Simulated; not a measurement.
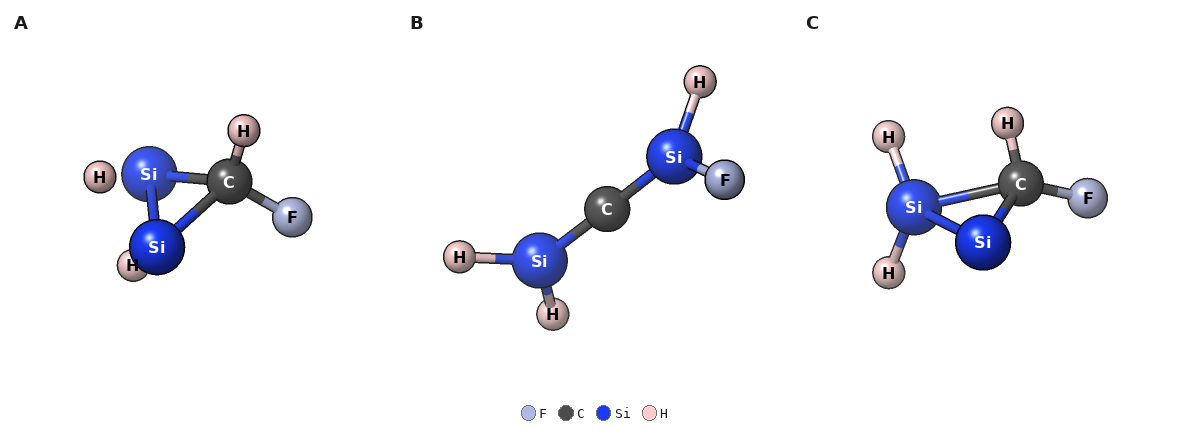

3 stationary structures of one formula. Geometries: PBE-D4/def2-SVP. Electronic energies: PBE-D4/def2-SVP, without zero-point energy. No frequency run is at hand to confirm each as a minimum. Each is one conformer, not always the lowest.

Question: Which is lowest in energy, and by how much?

Answer: B is lowest (Cs); A lies 0.749 eV above it (Cs), C lies 1.172 eV above it (C1).

Timing: 3 timed runs behind this (inputs of 7 atoms) needed 22 to 32 s of wall time each, on 2 threads of Arm Neoverse V1. The hosts were shared, and the program was a development build.
